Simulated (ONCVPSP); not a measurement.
# An ONCV potential for F, from input to tests

Task: generate the file, and judge it by its errors in other configurations, its logarithmic derivatives, its ghosts and its cutoff.

Method: ONCVPSP 4.0.1.1 (patched build), PBEsol, scalar-relativistic.

## 1. Starting point

Typed settings, in words:

```json
{
 "element": "fluorine (F, Z = 9)",
 "type": "optimised norm-conserving Vanderbilt (ONCV)",
 "frozen core": "[He]",
 "valence charge": "7",
 "reference configuration": "2s1.5 2p5.5",
 "partial waves": "2s: rc 0.85 bohr, ncon 3, nbas 7, qcut 6.6 1/bohr, 3 projectors, debl 0.9 Ha; 2p: rc 1.70 bohr, ncon 5, nbas 8, qcut 10.2 1/bohr, 2 projectors, debl 0.4 Ha; d scattering state at 0.44 Ha: rc 1.60 bohr, ncon 4, nbas 7, qcut 5.1 1/bohr, 1 projector",
 "local potential": "polynomial inside 0.55 bohr (lpopt 5, dvloc0 3 Ha)",
 "core correction": "polynomial model core, fcfact 0.25"
}
```

An earlier all-electron run gives the scale for the radii.

All-electron outer shells of the reference configuration (PBEsol, scalar-relativistic, ld1.x):

| shell | level (eV) | outermost node (bohr) | outermost maximum (bohr) |
| --- | --- | --- | --- |
| 1s | -661.47 | – | 0.11 |
| 2s | -29.97 | 0.24 | 0.76 |
| 2p | -11.27 | – | 0.71 |

## 2. The generation run

F.dat

```
# ATOM AND REFERENCE CONFIGURATION
# atsym  z   nc   nv     iexc    psfile
  F 9.00    1    2  -116133      upf
#
#   n    l    f
    1    0    2.00
    2    0    1.50
    2    1    5.50
#
# PSEUDOPOTENTIAL AND OPTIMIZATION
# lmax
    2
#
#   l,   rc,      ep,       ncon, nbas, qcut
    0    0.85    0.00    3    7    6.60
    1    1.70    0.00    5    8   10.20
    2    1.60    0.44    4    7    5.10
#
# LOCAL POTENTIAL
# lloc, lpopt,  rc(5),   dvloc0
    4    5    0.55    3.00
#
# VANDERBILT-KLEINMAN-BYLANDER PROJECTORs
# l, nproj, debl
    0    3    0.90
    1    2    0.40
    2    1    2.70
#
# MODEL CORE CHARGE
# icmod, fcfact, rcfact
    1    0.25    0.00
#
# LOG DERIVATIVE ANALYSIS
# epsh1, epsh2, depsh
   -3.00    5.00    0.02
#
# OUTPUT GRID
# rlmax, drl
    6.00    0.01
#
# TEST CONFIGURATIONS
# ncnf
    4
# nvcnf
#   n    l    f
    2
    2    0    2.00
    2    1    5.00
#
    2
    2    0    2.00
    2    1    4.00
#
    2
    2    0    2.00
    2    1    3.00
#
    2
    2    0    2.00
    2    1    2.00
#
```

The run is started by

```
$ oncvpsp.x < F.dat > F.out
```

The output, F.out (without the consistency checks and plot data):

```text
ONCVPSP  (Optimized Norm-Conservinng Vanderbilt PSeudopotential)
scalar-relativistic version 4.0.1.1, modified

#   n    l    f        energy (Ha)
    1    0    2.00    -2.4308448E+01
    2    0    1.50    -1.1012464E+00
    2    1    5.50    -4.1418499E-01

Reference configufation results
  iterations    19
  all-electron total energy (Ha)   -9.91046702D+01

Begin loop to  construct optimized pseudo wave functions
and semi-local pseudopoentials for all angular momenta

WARNING wellstate: negative energy specified for n= 3 l=  0
WARNING scattering state with energy  0.25000000
WARNING will be used for the first projector

   Wellstate for l =  0  n =  3
     eigenvalue =   0.2500
     asymptotic potential =   0.7500
     half-point radius =  4.6664

   Wellstate for l =  0  n =  4
     eigenvalue =   1.1500
     asymptotic potential =   1.6500
     half-point radius =  4.3746

Calculating optimized projector #   1

 for l=   0

    Fraction of norm inside rc  0.428119
    Optimizing pswf for qcut=   6.58 a_B^-1,  ecut=  21.64 Ha
    Residual kinetic energy error=  8.40D-03 Ha

    Energy error per electron        Cutoff
         Ha          eV             Ha
         0.01000     0.27211       20.27
         0.00100     0.02721      158.23
         0.00010     0.00272      263.53

Calculating optimized projector #   2

 for l=   0

    Fraction of norm inside rc  0.043294
    Optimizing pswf for qcut=   6.58 a_B^-1,  ecut=  21.64 Ha
    Residual kinetic energy error=  1.28D-03 Ha

    Energy error per electron        Cutoff
         Ha          eV             Ha
         0.01000     0.27211        5.20
         0.00100     0.02721       23.25
         0.00010     0.00272      107.55
         0.00001     0.00027      297.44

Calculating optimized projector #   3

 for l=   0

    Fraction of norm inside rc  0.042030
    Optimizing pswf for qcut=   6.58 a_B^-1,  ecut=  21.64 Ha
    Residual kinetic energy error=  1.77D-03 Ha

    Energy error per electron        Cutoff
         Ha          eV             Ha
         0.01000     0.27211        5.97
         0.00100     0.02721       24.93
         0.00010     0.00272       97.90
         0.00001     0.00027      358.28

WARNING wellstate: negative energy specified for n= 3 l=  1
WARNING scattering state with energy  0.25000000
WARNING will be used for the first projector

   Wellstate for l =  1  n =  3
     eigenvalue =   0.2500
     asymptotic potential =   0.7500
     half-point radius =  6.0605

Calculating optimized projector #   1

 for l=   1

    Fraction of norm inside rc  0.849796
    Optimizing pswf for qcut=  10.20 a_B^-1,  ecut=  52.05 Ha
    Residual kinetic energy error=  2.77D-08 Ha

    Energy error per electron        Cutoff
         Ha          eV             Ha
         0.01000     0.27211       25.53
         0.00100     0.02721       32.67
         0.00010     0.00272       38.34
         0.00001     0.00027       43.09

Calculating optimized projector #   2

 for l=   1

    Fraction of norm inside rc  0.062972
    Optimizing pswf for qcut=  10.20 a_B^-1,  ecut=  52.05 Ha
    Residual kinetic energy error=  2.53D-08 Ha

    Energy error per electron        Cutoff
         Ha          eV             Ha
         0.01000     0.27211       19.25
         0.00100     0.02721       28.10
         0.00010     0.00272       35.33
         0.00001     0.00027       41.19

   Wellstate for l =  2  n =  3
     eigenvalue =   0.4400
     asymptotic potential =   0.9400
     half-point radius =  5.5456

Calculating optimized projector #   1

 for l=   2

    Fraction of norm inside rc  0.020133
    Optimizing pswf for qcut=   5.10 a_B^-1,  ecut=  13.02 Ha
    Residual kinetic energy error=  5.92D-05 Ha

    Energy error per electron        Cutoff
         Ha          eV             Ha
         0.01000     0.27211        1.80
         0.00100     0.02721        5.98
         0.00010     0.00272       11.68
         0.00001     0.00027       31.82

Construct Vanderbilt / Kleinmman-Bylander projectors

B matrix Hermiticity error, ll=   0
   1   2    6.3097E-05
   1   3   -1.1407E-04
   2   3    1.6693E-05

  Orthonormal projector coefficients -2.4015E+02  3.2789E+01  7.4871E+00

B matrix Hermiticity error, ll=   1
   1   2    2.2728E-05

  Orthonormal projector coefficients -2.4155E+00 -2.0231E+00

Model core correction analysis
  based on d2Exc/dn_idn_j

d2excae - all-electron derivatives

   -5.358245D-02   -4.549938D-02
   -4.571667D-02   -4.326856D-02

d2excps - pseudofunction derivatives with no core correction

   -5.401707D-02   -4.715418D-02
   -4.737160D-02   -4.389326D-02

rms 2nd derivative error    1.230477E-03

Polynomial model core charge

d2excps - pseudofunction derivatives with core correction

   -5.023202D-02   -4.628642D-02
   -4.650254D-02   -4.349683D-02

rms 2nd derivative error    1.768793E-03

Pseudoatom total energy  -23.323092

Diagnostic tests using Vanderbilt-Kleinman-Bylander pseudopotentials
  1 or more projectors used as specified by nproj input data

   l    rcore       rmatch      e in        delta e   norm test  slope test

   0   0.8532584   0.8791652  -1.1012464   0.0002251   1.0000987   1.0008673
   0   0.8532584   0.8791652   0.2500000   0.0005535   1.0001879   1.0001879
   0   0.8532584   0.8791652   1.1500000   0.0005588   1.0002330   1.0002330

   1   1.7078368   1.7596904  -0.4141850  -0.0000012   1.0000466   1.0000523
   1   1.7078368   1.7596904   0.2500000   0.0000005   1.0000925   1.0000925

   2   1.6086685   1.6575111   0.4400000   0.0000078   1.0000011   1.0000011

 Testing for bound ghosts
   n   l    E NL Schr. Eq   E Basis Diag.   E Cutoff

       0                       -5.844841    358.42  WARNING - GHOST(-)
   1   0       -1.101021       -1.069148    358.42

   2   1       -0.414186       -0.413616    103.79

 Testing for highly-localized positive-energy ghosts
       l    <radius>/rc     E Basis Diag.   E Cutoff

       2        0.781623        4.134583     69.78  WARNING - GHOST(+)

Test configuration 0

   n   l     f        eae           eps        diff
   1   0  2.0000  -24.30844812
   2   0  1.5000   -1.10124637   -1.10102131    2.25D-04
   2   1  5.5000   -0.41418499   -0.41418619   -1.20D-06

    Total energies and differences
      AE_ref= -9.91046702D+01  AE_tst= -9.91046702D+01  dif=  0.00D+00
      PS_ref= -2.33230923D+01  PS_tst= -2.33230923D+01  dif= -2.49D-14
      PSP excitation error=  2.49D-14

Test configuration 1

   n   l     f        eae           eps        diff
   1   0  2.0000  -24.29729709
   2   0  2.0000   -1.09221012   -1.09101566    1.19D-03
   2   1  5.0000   -0.40614829   -0.40484279    1.31D-03

    Total energies and differences
      AE_ref= -9.91046702D+01  AE_tst= -9.94479506D+01  dif= -3.43D-01
      PS_ref= -2.33230923D+01  PS_tst= -2.36663462D+01  dif= -3.43D-01
      PSP excitation error= -2.65D-05

Test configuration 2

   n   l     f        eae           eps        diff
   1   0  2.0000  -25.05871057
   2   0  2.0000   -1.73391728   -1.73122589    2.69D-03
   2   1  4.0000   -1.03707069   -1.02914721    7.92D-03

    Total energies and differences
      AE_ref= -9.91046702D+01  AE_tst= -9.87380723D+01  dif=  3.67D-01
      PS_ref= -2.33230923D+01  PS_tst= -2.29603839D+01  dif=  3.63D-01
      PSP excitation error=  3.89D-03

Test configuration 3

   n   l     f        eae           eps        diff
   1   0  2.0000  -26.01773783
   2   0  2.0000   -2.48991970   -2.48128954    8.63D-03
   2   1  3.0000   -1.79621314   -1.77083968    2.54D-02

    Total energies and differences
      AE_ref= -9.91046702D+01  AE_tst= -9.73313756D+01  dif=  1.77D+00
      PS_ref= -2.33230923D+01  PS_tst= -2.15691114D+01  dif=  1.75D+00
      PSP excitation error=  1.93D-02

Test configuration 4

   n   l     f        eae           eps        diff
   1   0  2.0000  -27.15917811
   2   0  2.0000   -3.34176194   -3.31917301    2.26D-02
   2   1  2.0000   -2.66750771   -2.60767381    5.98D-02

    Total energies and differences
      AE_ref= -9.91046702D+01  AE_tst= -9.51084546D+01  dif=  4.00D+00
      PS_ref= -2.33230923D+01  PS_tst= -1.93870326D+01  dif=  3.94D+00
      PSP excitation error=  6.02D-02
```

Wall time 4.4 s (1 thread of Neoverse-N1, shared host).

The projector energies used in the s channel were -1.101, 0.250, 1.150 Ha; the program set a typed value aside. The projector energies used in the p channel were -0.414, 0.250 Ha; the program set a typed value aside.

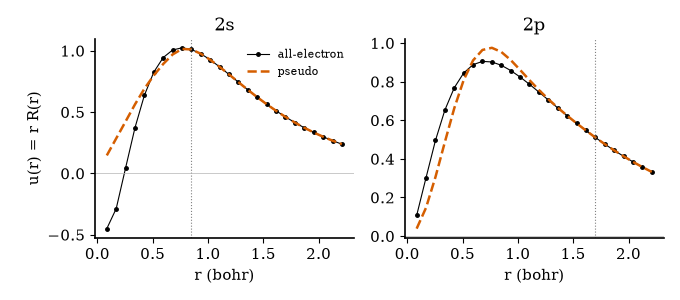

All-electron and pseudo partial waves (2s, 2p), with the matching radii dotted. The curves join 26 sampled radii.

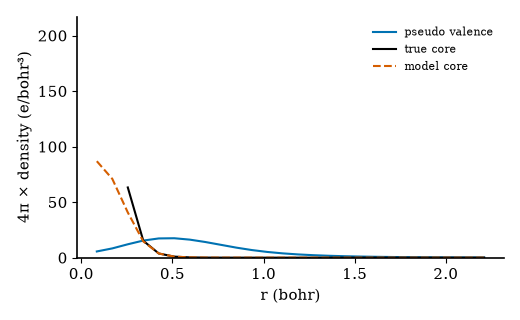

Valence density, true core and model core. The true core is left out near the nucleus, where the program caps it.

## 3. The configuration tests of the same run

Excitation and ionisation energies from 2s1.5 2p5.5, with the error of the potential.

```csv
valence configuration,charge,ΔE all-electron (eV),error AE − PS (meV)
2s2 2p5,0,-9.341,-0.7
2s2 2p4,+1,9.976,+106
2s2 2p3,+2,48.253,+525
2s2 2p2,+3,108.744,+1638
```

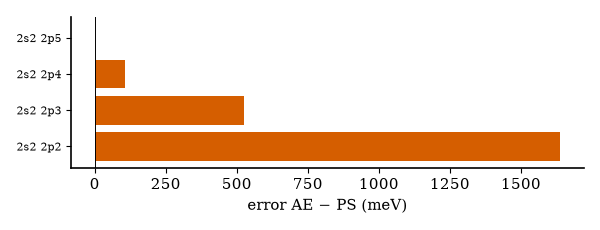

Error of the potential in each test configuration.

## 4. Scattering by logarithmic derivatives

Taken from the files of the generation run. The phase is arctan(r·R′/R) of the radial function R, unwrapped, with energies in Ha. A pole is an energy at which the radial function vanishes at the test radius. The pseudo phase is shifted by a multiple of π to meet the all-electron one at the reference energy. Levels narrower than the energy grid can be missing from the poles. The last column is the largest difference on the grid between −0.5 and +0.5 Ha.

| channel | radius (bohr) | reference (Ha) | poles AE | poles PS | window around the reference with phases within 0.05 rad (Ha) | largest difference near zero (rad) |
| --- | --- | --- | --- | --- | --- | --- |
| s | 0.86 | -1.10 | none | none | the whole range | 0.000 |
| p | 1.73 | -0.41 | -0.05 | -0.05 | the whole range | 0.000 |
| d | 1.63 | 0.44 | 4.11 | 3.87 | below 4.0 | 0.000 |

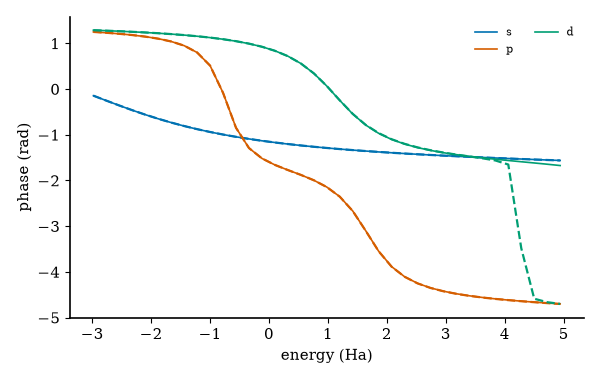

Phases by channel: all-electron solid, pseudo dashed.

## 5. Plane-wave cutoff and ghosts

From the same output: the cutoffs (Ha) at which the residual kinetic energy of the hardest occupied pseudo-wave falls to 1 and 0.1 mHa per electron are 158 Ha and 264 Ha.

The program's own ghost test: GHOST(-) flagged for s at -159.0 eV; GHOST(+) flagged for d at 112.5 eV.

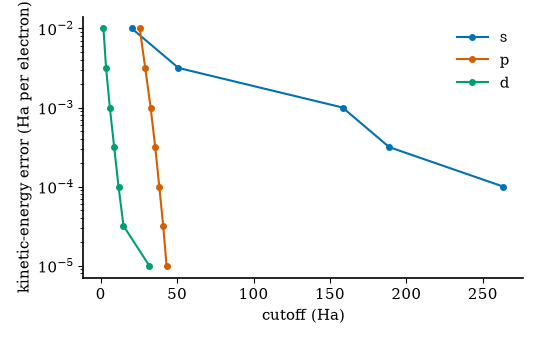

Convergence profile of the first projector's wave in each channel.

## 6. Outcome

| quantity | value |
| --- | --- |
| cutoffs for 1 and 0.1 mHa per electron, occupied waves | 158 Ha and 264 Ha |
| bound ghosts | s at -159.05 eV |
| GHOST(+) flags | d at 113 eV |
| largest test error (AE − PS) | +1638 meV, for 2s2 2p2 |
| largest phase difference near zero energy, channels read | 0.000 rad |
| rms error of d²Exc/dn², without and with the model core | 1.23 and 1.77 mHa |
| projector energies reset by the program | s: -1.101, 0.250, 1.150 Ha; p: -0.414, 0.250 Ha |

It has a bound ghost (s), a state that the atom doesn't have, and that rules the file out. The worst unpolarised test, 2s2 2p2, is off by 1638 meV on 108.7 eV; by total energies transferability rates as poor. That test lies far up in energy; among those under 40 eV, nearer to bonding, the largest error is 106 meV. It counts as very hard, with 158 Ha needed at the looser tolerance. At the looser tolerance the 2s wave is the slowest; 2p needs 33 Ha. Near zero energy the phases of the channels with partial waves agree within 0.001 rad. The program also flags highly localised states, GHOST(+) (d). These are tests on the free atom; a crystal test is still owed.
